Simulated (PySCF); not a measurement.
# C$_{6}$H$_{7}$S: a changed input and its effect

System: C$_{6}$H$_{7}$S, charge −1.
Method of the first run: GIAO PW91/aug-cc-pVDZ NMR shielding, non-relativistic, gas phase (PySCF 2.14.0).

The geometry comes from this level: GFN2-xTB. Text and figures count atoms from 1; the logs count them from 0 in places.

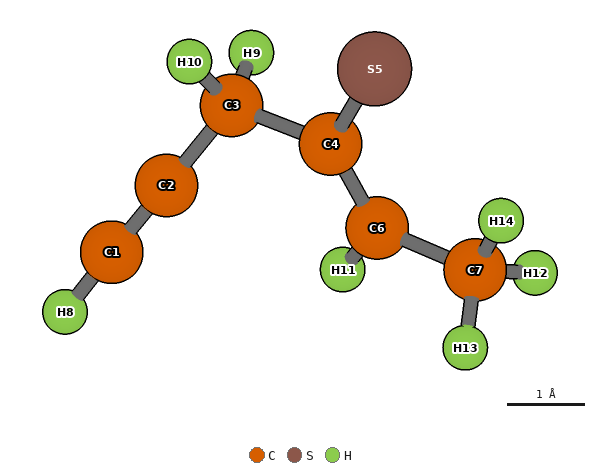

The structure (ball-and-stick view, seen at a tilt; atoms are numbered from 1 in the order of the input).

Input, the first run:
```
{"job": {"kind": "nmr", "xc": "PW91", "basis": "aug-cc-pVDZ", "pop": true, "scf": {"conv": 1e-07}, "grid": 3}, "charge": -1, "multiplicity": 1}
C      2.673589     1.085054    -0.366705
C      2.058298     0.253355     0.239723
C      1.317134    -0.730877     0.989616
C     -0.194351    -0.503093     0.999131
S     -0.974816    -1.033153     2.432237
C     -0.802671     0.027124    -0.075404
C     -2.276764     0.259900    -0.166880
H      3.193038     1.823074    -0.903240
H      1.518413    -1.727740     0.573736
H      1.667118    -0.729556     2.027299
H     -0.208756     0.322754    -0.936111
H     -2.719403    -0.282245    -1.010318
H     -2.509855     1.322585    -0.298816
H     -2.741652    -0.087654     0.753590
```

The first line tells a small driver script what to run in PySCF; the rest is the geometry in Å.

Launched with:
```bash
OMP_NUM_THREADS=1 python <driver script> task.json out
```

Hardware: 1 CPU thread, shared host.

Output (the first run):
```
final grid: 172248 points
cycle   1  E = -630.7473578467  dE =  7.279e-01  |g| = 6.889e-01  |ddm| = 2.327e+01
cycle   2  E = -628.0583815929  dE =  2.689e+00  |g| = 2.016e+00  |ddm| = 1.044e+03
cycle   3  E = -630.7318211799  dE = -2.673e+00  |g| = 7.094e-01  |ddm| = 1.044e+03
cycle   4  E = -630.8981427372  dE = -1.663e-01  |g| = 2.317e-01  |ddm| = 1.921e+00
cycle   5  E = -630.9012408888  dE = -3.098e-03  |g| = 2.343e-01  |ddm| = 1.415e+00
cycle   6  E = -630.9144521770  dE = -1.321e-02  |g| = 8.872e-02  |ddm| = 8.811e-01
cycle   7  E = -630.9165717468  dE = -2.120e-03  |g| = 3.206e-02  |ddm| = 3.655e-01
cycle   8  E = -630.9168529364  dE = -2.812e-04  |g| = 8.260e-03  |ddm| = 1.975e-01
cycle   9  E = -630.9168692768  dE = -1.634e-05  |g| = 3.693e-03  |ddm| = 5.347e-02
cycle  10  E = -630.9168730566  dE = -3.780e-06  |g| = 4.575e-04  |ddm| = 2.253e-02
cycle  11  E = -630.9168731162  dE = -5.957e-08  |g| = 1.674e-04  |ddm| = 4.899e-03
converged SCF energy = -630.9168731162

GIAO shielding tensors (ppm)
atom      isotropic    diamagn.    paramagn.     s11        s22        s33       span
  0 C      136.379     248.542    -112.163     80.922     86.432    241.783    160.861
  1 C      104.728     285.239    -180.512     12.537     17.749    283.896    271.359
  2 C      152.989     257.589    -104.600    116.186    156.402    186.379     70.192
  3 C       40.454     183.011    -142.557    -56.909     44.334    133.937    190.846
  4 S      505.400    1071.873    -566.472    359.478    562.883    593.840    234.363
  5 C       93.293     200.755    -107.461      8.671    107.571    163.638    154.966
  6 C      173.531     222.701     -49.170    158.878    170.699    191.016     32.138
  7 H       30.638      35.471      -4.833     25.971     26.399     39.545     13.574
  8 H       27.641      27.347       0.294     24.386     28.030     30.507      6.122
  9 H       27.769      19.434       8.335     22.122     28.728     32.456     10.334
 10 H       26.172      37.922     -11.750     23.050     24.373     31.094      8.044
 11 H       30.102      26.247       3.855     25.583     28.521     36.201     10.619
 12 H       30.056      27.810       2.246     25.562     28.648     35.958     10.396
 13 H       27.441      35.090      -7.650     23.128     27.791     31.403      8.275
```

For the second run the input was changed thus:
```diff
-"basis": "aug-cc-pVDZ"
-"pop": true
-"scf": {"conv": 1e-07}
-"grid": 3
+"basis": "def2-SVP"
+"pop": false
+"scf": {"aux": "def2-qzvpp-jkfit"}
```

Predict how the results change.

The total energy of the second run is 214.3 kcal/mol higher, which measures the change of basis and not a stability. The HOMO goes from 0.41 to 1.24 eV. The LUMO goes from 2.15 to 4.20 eV. Of all shieldings, the largest change is that of S5, by −18.2 ppm. The SCF takes 12 iterations against 11. The basis functions go from 228 to 137.

Output (the second run):
```
final grid: 116600 points
cycle   1  E = -630.4252354861  dE =  6.546e-01  |g| = 6.723e-01  |ddm| = 4.466e+00
cycle   2  E = -630.3232142655  dE =  1.020e-01  |g| = 8.893e-01  |ddm| = 5.294e+00
cycle   3  E = -630.5649014785  dE = -2.417e-01  |g| = 1.956e-01  |ddm| = 3.948e+00
cycle   4  E = -630.5716772715  dE = -6.776e-03  |g| = 1.183e-01  |ddm| = 2.942e-01
cycle   5  E = -630.5750364940  dE = -3.359e-03  |g| = 3.598e-02  |ddm| = 1.832e-01
cycle   6  E = -630.5753824231  dE = -3.459e-04  |g| = 7.491e-03  |ddm| = 5.960e-02
cycle   7  E = -630.5753908770  dE = -8.454e-06  |g| = 5.363e-03  |ddm| = 2.744e-02
cycle   8  E = -630.5754004795  dE = -9.602e-06  |g| = 9.025e-04  |ddm| = 1.282e-02
cycle   9  E = -630.5754006532  dE = -1.737e-07  |g| = 4.898e-04  |ddm| = 2.149e-03
cycle  10  E = -630.5754007148  dE = -6.161e-08  |g| = 1.101e-04  |ddm| = 8.736e-04
cycle  11  E = -630.5754007181  dE = -3.280e-09  |g| = 2.602e-05  |ddm| = 2.255e-04
cycle  12  E = -630.5754007183  dE = -1.979e-10  |g| = 6.356e-06  |ddm| = 5.020e-05
converged SCF energy = -630.5754007183

GIAO shielding tensors (ppm)
atom      isotropic    diamagn.    paramagn.     s11        s22        s33       span
  0 C      131.093     261.097    -130.004     75.290     80.561    237.427    162.138
  1 C      104.461     250.175    -145.714     14.422     17.862    281.099    266.677
  2 C      153.503     256.309    -102.806    116.041    159.066    185.401     69.360
  3 C       41.806     253.673    -211.867    -57.971     50.240    133.149    191.120
  4 S      487.161    1057.654    -570.493    316.102    543.530    601.851    285.749
  5 C       97.559     253.902    -156.343     15.308    117.063    160.304    144.996
  6 C      171.679     246.409     -74.730    158.512    168.624    187.900     29.388
  7 H       30.862      37.592      -6.729     26.397     26.819     39.371     12.973
  8 H       28.150      30.202      -2.052     24.816     28.375     31.260      6.444
  9 H       28.313      28.360      -0.047     22.562     29.840     32.538      9.976
 10 H       26.621      36.743     -10.122     23.192     25.259     31.413      8.221
 11 H       30.579      30.073       0.506     26.056     28.781     36.899     10.844
 12 H       30.429      30.334       0.095     25.856     28.765     36.667     10.811
 13 H       28.004      30.870      -2.866     22.653     29.231     32.129      9.476
```

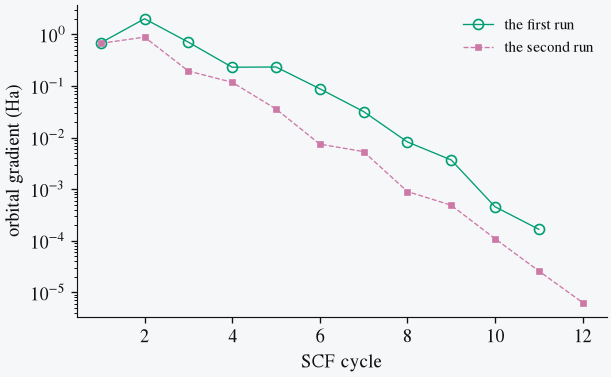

Convergence of the two runs: orbital gradient against the SCF cycle. The first run takes 11 cycles in all, and the second run takes 12.

The two runs side by side:

```tsv
quantity	the first run	the second run
outcome	converged	converged
total energy (hartree)	−630.916873	−630.575401
HOMO (eV)	0.41	1.24
LUMO (eV)	2.15	4.20
shielding of C1 (ppm)	136.4	131.1
shielding of C4 (ppm)	40.5	41.8
shielding of S5 (ppm)	505.4	487.2
shielding of C6 (ppm)	93.3	97.6
shielding of C7 (ppm)	173.5	171.7
shielding of H10 (ppm)	27.8	28.3
shielding of H14 (ppm)	27.4	28.0
SCF iterations	11	12
basis functions	228	137
wall time (shared host)	53 s	17 s
```

For both runs: The highest filled orbital lies above zero: either the extra electron isn't bound at this level, or the self-interaction error of the functional lifts the level.

Hardware used for the timed runs behind this: one thread of Arm Neoverse V2. The machines were shared with other jobs.
